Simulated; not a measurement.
# GeSe: how the settings move a single-point run

How sensitive is a single-point run of GeSe to its settings? A reference run comes first, then six runs with altered input. The cell is built on a prototype (rocksalt) and needn't be the phase found in nature.

Computed with an electronic-structure code (reference: DFT, HSE06, plane waves, PAW, unless a step's input says otherwise).

5 further runs of the same task are left out: 1 for a known fault of the program, 4 that didn't finish.

## 1. Starting point

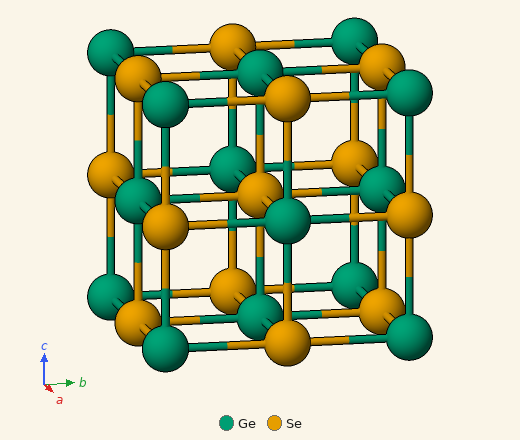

Start, viewed slightly off an axis; germanium teal, selenium amber. Atoms on the faces are drawn again on the opposite ones. The cell drawn here is the conventional one.

Coordinates:

```cif
data_structure
_symmetry_space_group_name_H-M 'P 1'
_symmetry_Int_Tables_number 1
_cell_length_a 3.9752
_cell_length_b 3.9752
_cell_length_c 3.9752
_cell_angle_alpha 60.000
_cell_angle_beta 60.000
_cell_angle_gamma 60.000
_cell_volume 44.42
loop_
_atom_site_label
_atom_site_type_symbol
_atom_site_fract_x
_atom_site_fract_y
_atom_site_fract_z
_atom_site_occupancy
Ge1 Ge 0.00000 0.00000 0.00000 1
Se1 Se 0.50000 0.50000 0.50000 1
```

## 2. Baseline

Contents of input.yaml:

```yaml
crystal:
  lattice:
    - [0.0, 2.8108905636, 2.8108905636]
    - [2.8108905636, 0.0, 2.8108905636]
    - [2.8108905636, 2.8108905636, 0.0]
  atoms:
    - { symbol: Ge, position: [0.0, 0.0, 0.0] }
    - { symbol: Se, position: [0.5, 0.5, 0.5] }
kpoints:
  mp_grid: { grid: [4, 4, 4] }
hamiltonian:
  xc: hse06
scf:
  occupations: { method: fermi_dirac, width: 0.02 }
  n_extra_bands: 4
output:
  forces: true
  stress: true
  eigenvalues: true
  write_density: true
  write_potential: true
  elf: true
  volumetric_format: npy
```

Launch:

```
> dft run input.yaml --threads 4 --pin off --max-ram 3686MiB --backend cpu --events-out ev --progress --plain --runs-dir out
```

The log of the run, shortened:

```text
Warning: output.stress: scf.convergence.dr2_threshold = 1e-7 eV (the SCF's general default) is looser than the 2e-10 eV advised for a printed stress (1e-10 eV for each atom of the cell: 2). What an SCF threshold leaves in a stress goes as its square root, and in the free energy as the [...]
Warning: output.stress: scf.exx.energy_threshold = 1e-6 eV is looser than the 2e-8 eV advised for a stress under a hybrid functional (1e-8 eV for each atom of the cell: 2). Every SCF of the exchange loop can meet its threshold on dr2 while the loop round them stops early: no threshold on [...]
Warning: RAYON_NUM_THREADS=4 ignored (pool sized by the plan → 4); use --threads N
scf.n_extra_bands = 4 over 15 filled bands (N_el = 30.0): the run solves 19 bands
[...]
Pseudopotentials: kind: paw
Pseudopotential: Ge, paw, valence charge 14, recommended cutoff 420 eV (normal), Ge.paw
Pseudopotential: Se, paw, valence charge 16, recommended cutoff 420 eV (normal), Se.paw
Functional definition: HSE06
[...]
Crystal: 2 atoms, lattice volume = 44.418 Å³
Basis set: ecut = 420 eV, 893 PW (Γ), exchange–correlation on 54×54×54 points (8 copies of the dense FFT grid, shifted against one another)
Bands: 19, of which v1, the nominal top of the filled ones, is band 15 counted from 1 (14 counted from 0)
Symmetry: 48 space group operations
Space group: Fm-3m (ITA 225), of the structure as read, at distance tolerance 3.5e-5 Å
k-points: 8 of 64
[...]
SCF iter   1: F=—  HF=-9764.492650 eV  |F-HF|=—  |Δ(HF+E_count)|=         —  Δρ=2.09e-3  dr2=1.73e-3  ethr=1.77e-3  ⟨swp⟩=7.0  Hψ=563  notcnv=0
[...]
SCF 1 stopped early in 5 iterations: F = -9764.493111 eV  dr2 = 2.78e-8
[...]
Frozen-core exchange: fock
[...]
SCF 2 stopped early in 11 iterations: F = -9766.636046 eV  dr2 = 9.45e-6
hybrid outer 1: dexx = +2.404e-2 eV, tail = 2.01e-4 eV
[...]
Frozen-core exchange: fock
[...]
SCF iter   6: F=-9766.635832 eV  HF=-9766.635832 eV  |F-HF|=4.44e-10  |Δ(HF+E_count)|=   9.22e-9  Δρ=1.26e-6  dr2=8.59e-10  ethr=1.15e-10  ⟨swp⟩=3.0  Hψ=361  notcnv=0
[...]
hybrid outer 2: dexx = +1.351e-6 eV, tail = 3.97e-8 eV, Δε = 9.79e-3 eV (about 2.72e-4 eV left of the loop's levels)
at 2 of the mixer's solves, all of them in the SCFs whose states led to this one, it left a direction of its history that read negative out of its fit and stepped the other way along it
hybrid SCF converged: 2 outer / 17 inner (+5 warm-up), last move |dexx| = 1.35e-6 eV, tail = 3.97e-8 eV
Stability not checked: this state was not tested for a lower state beside it, because the functional holds exact exchange (a hybrid, or Hartree-Fock), whose exchange loop this test does not read (fock_operator; see scf.lower_state_search)
Free energy (F): -9766.635832 eV
Frozen-core exchange: fock
[...]
E sigma→0 (E₀):  -9766.635673 eV
Entropy (-TS):   -0.000319 eV (-0.159 meV/atom)
Fermi energy:    9.756018 eV
[...]
--- Forces (eV/Å), atoms counted from 1 ---
  atom   1  Ge    -0.00000000     0.00000000    -0.00000000
  atom   2  Se    -0.00000000     0.00000000    -0.00000000
[...]
--- Stress (GPa, compression-positive) ---
        0.053334      -0.000000      -0.000000
       -0.000000       0.053334      -0.000000
        0.000000      -0.000000       0.053334
  P = ⅓ Tr σ = 0.0533 GPa (0.533 kbar)
--- Band table (eV; the first three rows and the last of 8) ---
  k-point 0: bands = ["-42.6060", "-42.6060", "-42.6014", "-42.6014", "-42.6014", "-19.1308", "-19.1308", "-19.1201", "-19.1201", "-19.1201", "-7.0599", "3.5876", "6.7834", "6.7834", "6.7834", "14.2694", "14.2694", "14.2694", "16.0212"]
[...]
```

It took 16 s on 4 threads of an x86-64 CPU, shared host; peak memory 0.76 GiB.

## 3. Changing settings: mp_grid.grid [6, 6, 6], xc pbesol

Changes to input.yaml since step 2:

```diff
@@ -9,5 +9,5 @@
 kpoints:
-  mp_grid: { grid: [4, 4, 4] }
+  mp_grid: { grid: [6, 6, 6] }
 hamiltonian:
-  xc: hse06
+  xc: pbesol
 scf:
@@ -19,5 +19 @@
   eigenvalues: true
-  write_density: true
-  write_potential: true
-  elf: true
-  volumetric_format: npy
```

Launch:

```
> dft run input.yaml --threads 4 --pin off --max-ram 3686MiB --backend cpu --events-out ev --progress --plain --runs-dir out
```

The log of the run, shortened:

```text
Warning: RAYON_NUM_THREADS=4 ignored (pool sized by the plan → 4); use --threads N
scf.n_extra_bands = 4 over 15 filled bands (N_el = 30.0): the run solves 19 bands
[...]
[... 3 set-up lines as earlier in the session ...]
Functional definition: PBEsol
[...]
Crystal: 2 atoms, lattice volume = 44.418 Å³
Basis set: ecut = 420 eV, 893 PW (Γ), exchange–correlation on 54×54×54 points (8 copies of the dense FFT grid, shifted against one another)
Bands: 19, of which v1, the nominal top of the filled ones, is band 15 counted from 1 (14 counted from 0)
[... 2 set-up lines as earlier in the session ...]
k-points: 16 of 216
[...]
SCF iter   1: F=—  HF=-9678.184728 eV  |F-HF|=—  |Δ(HF+E_count)|=         —  Δρ=1.60e-3  dr2=1.19e-3  ethr=1.77e-3  ⟨swp⟩=6.1  Hψ=1341  notcnv=0
[...]
SCF iter   6: F=-9678.184028 eV  HF=-9678.184028 eV  |F-HF|=5.40e-9  |Δ(HF+E_count)|=   2.21e-7  Δρ=2.58e-6  dr2=2.16e-9  ethr=3.33e-10  ⟨swp⟩=4.6  Hψ=1218  notcnv=0
[...]
SCF converged after 6 iterations
Free energy (F): -9678.184028 eV
[...]
E sigma→0 (E₀):  -9678.183991 eV
Entropy (-TS):   -0.000075 eV (-0.037 meV/atom)
Fermi energy:    9.550991 eV
[...]
--- Forces (eV/Å), atoms counted from 1 ---
  atom   1  Ge    -0.00000000    -0.00000000    -0.00000000
  atom   2  Se     0.00000000     0.00000000    -0.00000000
[...]
--- Stress (GPa, compression-positive) ---
       -2.251128      -0.000000       0.000000
        0.000000      -2.251128       0.000000
        0.000000       0.000000      -2.251128
  P = ⅓ Tr σ = -2.2511 GPa (-22.511 kbar)
--- Band table (eV; the first three rows and the last of 16) ---
  k-point 0: bands = ["-38.6129", "-38.6129", "-38.6111", "-38.6111", "-38.6111", "-15.6312", "-15.6312", "-15.6283", "-15.6283", "-15.6283", "-5.4129", "3.9822", "7.1923", "7.1923", "7.1923", "13.5539", "13.5539", "13.5539", "15.4316"]
[...]
```

Wall time 1 s (4 threads of an x86-64 CPU, shared host); peak memory 0.35 GiB.

A change of functional puts the total energy on another scale; the pressure goes from 0.1 to -2.3 GPa. The k-point mesh changed too.

## 4. Variant: exchange pbe, correlation pbe, coeff 0.15, omega 0.1

Changes to input.yaml since step 2:

```diff
@@ -11,3 +11,3 @@
 hamiltonian:
-  xc: hse06
+  xc: { exchange: pbe, correlation: pbe, exx: { coeff: 0.15, omega: 0.1 } }
 scf:
@@ -19,5 +19 @@
   eigenvalues: true
-  write_density: true
-  write_potential: true
-  elf: true
-  volumetric_format: npy
```

Launch:

```
> dft run input.yaml --threads 4 --pin off --max-ram 3686MiB --backend cpu --events-out ev --progress --plain --runs-dir out
```

The log of the run, shortened:

```text
Warning: output.stress: scf.convergence.dr2_threshold = 1e-7 eV (the SCF's general default) is looser than the 2e-10 eV advised for a printed stress (1e-10 eV for each atom of the cell: 2). What an SCF threshold leaves in a stress goes as its square root, and in the free energy as the [...]
Warning: output.stress: scf.exx.energy_threshold = 1e-6 eV is looser than the 2e-8 eV advised for a stress under a hybrid functional (1e-8 eV for each atom of the cell: 2). Every SCF of the exchange loop can meet its threshold on dr2 while the loop round them stops early: no threshold on [...]
Warning: RAYON_NUM_THREADS=4 ignored (pool sized by the plan → 4); use --threads N
scf.n_extra_bands = 4 over 15 filled bands (N_el = 30.0): the run solves 19 bands
[...]
[... 3 set-up lines as earlier in the session ...]
Functional definition: unnamed
[...]
Crystal: 2 atoms, lattice volume = 44.418 Å³
Basis set: ecut = 420 eV, 893 PW (Γ), exchange–correlation on 54×54×54 points (8 copies of the dense FFT grid, shifted against one another)
[...]
hybrid outer 2: dexx = +7.084e-9 eV, tail = 2.61e-8 eV, Δε = 3.65e-4 eV (about 1.39e-4 eV left of the loop's levels)
hybrid SCF converged: 2 outer / 8 inner (+0 warm-up), last move |dexx| = 7.08e-9 eV, tail = 2.61e-8 eV
Stability not checked: this state was not tested for a lower state beside it, because the functional holds exact exchange (a hybrid, or Hartree-Fock), whose exchange loop this test does not read (fock_operator; see scf.lower_state_search)
Free energy (F): -9765.750623 eV
Frozen-core exchange: fock
[...]
E sigma→0 (E₀):  -9765.750444 eV
Entropy (-TS):   -0.000359 eV (-0.180 meV/atom)
Fermi energy:    9.741257 eV
[...]
--- Forces (eV/Å), atoms counted from 1 ---
  atom   1  Ge     0.00000000    -0.00000000     0.00000000
  atom   2  Se     0.00000000    -0.00000000    -0.00000000
[...]
--- Stress (GPa, compression-positive) ---
        0.530211      -0.000000      -0.000000
        0.000000       0.530211       0.000000
        0.000000       0.000000       0.530211
  P = ⅓ Tr σ = 0.5302 GPa (5.302 kbar)
--- Band table (eV; the first three rows and the last of 8) ---
  k-point 0: bands = ["-41.0516", "-41.0516", "-41.0480", "-41.0480", "-41.0480", "-17.8243", "-17.8243", "-17.8170", "-17.8170", "-17.8170", "-6.4758", "3.6785", "6.8958", "6.8958", "6.8958", "14.1563", "14.1563", "14.1563", "15.9591"]
[...]
```

Run time: 27 s. Hardware: 4 threads of an x86-64 CPU, shared host; peak memory 0.75 GiB.

A change of functional puts the total energy on another scale; the pressure goes from 0.1 to 0.5 GPa.

## 5. Variant: ecutfock_ratio 1

Changes to input.yaml since step 2:

```diff
@@ -15,2 +15,3 @@
   n_extra_bands: 4
+  exx: { ecutfock_ratio: 1 }
 output:
@@ -19,5 +20 @@
   eigenvalues: true
-  write_density: true
-  write_potential: true
-  elf: true
-  volumetric_format: npy
```

Launch:

```
> dft run input.yaml --threads 4 --pin off --max-ram 3686MiB --backend cpu --events-out ev --progress --plain --runs-dir out
```

The log of the run, shortened:

```text
Warning: output.stress: scf.convergence.dr2_threshold = 1e-7 eV (the SCF's general default) is looser than the 2e-10 eV advised for a printed stress (1e-10 eV for each atom of the cell: 2). What an SCF threshold leaves in a stress goes as its square root, and in the free energy as the [...]
Warning: output.stress: scf.exx.energy_threshold = 1e-6 eV is looser than the 2e-8 eV advised for a stress under a hybrid functional (1e-8 eV for each atom of the cell: 2). Every SCF of the exchange loop can meet its threshold on dr2 while the loop round them stops early: no threshold on [...]
settings of this run that can trade accuracy for cost: scf.exx.ecutfock_ratio: 1 (norm-conserving) | under the files' recommended ratio and basis.ecutrho_ratio (paw). Do not mix this run's numbers with those of runs without the same settings; the input reference describes each key
Warning: RAYON_NUM_THREADS=4 ignored (pool sized by the plan → 4); use --threads N
scf.n_extra_bands = 4 over 15 filled bands (N_el = 30.0): the run solves 19 bands
[...]
[... 2 set-up lines as earlier in the session ...]
[...]
Stability not checked: this state was not tested for a lower state beside it, because the functional holds exact exchange (a hybrid, or Hartree-Fock), whose exchange loop this test does not read (fock_operator; see scf.lower_state_search)
Free energy (F): -9766.620468 eV
Frozen-core exchange: fock
[...]
E sigma→0 (E₀):  -9766.620309 eV
Entropy (-TS):   -0.000319 eV (-0.159 meV/atom)
Fermi energy:    9.755998 eV
[...]
--- Forces (eV/Å), atoms counted from 1 ---
  atom   1  Ge    -0.00000000     0.00000000    -0.00000000
  atom   2  Se    -0.00000000     0.00000000     0.00000000
[...]
--- Stress (GPa, compression-positive) ---
        0.053656       0.000000      -0.000000
       -0.000000       0.053656      -0.000000
        0.000000      -0.000000       0.053656
  P = ⅓ Tr σ = 0.0537 GPa (0.537 kbar)
--- Band table (eV; the first three rows and the last of 8) ---
  k-point 0: bands = ["-42.6060", "-42.6060", "-42.6014", "-42.6014", "-42.6014", "-19.1283", "-19.1283", "-19.1176", "-19.1176", "-19.1176", "-7.0600", "3.5875", "6.7835", "6.7835", "6.7835", "14.2696", "14.2696", "14.2696", "16.0212"]
[...]
settings of this run that can trade accuracy for cost: scf.exx.ecutfock_ratio: 1 (norm-conserving) | under the files' recommended ratio and basis.ecutrho_ratio (paw). Do not mix this run's numbers with those of runs without the same settings; the input reference describes each key
```

Wall time 11 s (4 threads of an x86-64 CPU, shared host); peak memory 0.63 GiB.

The run with the changed ecutfock ratio converges; its total energy is not set against the reference here.

(Continued in part 2 of 2.)
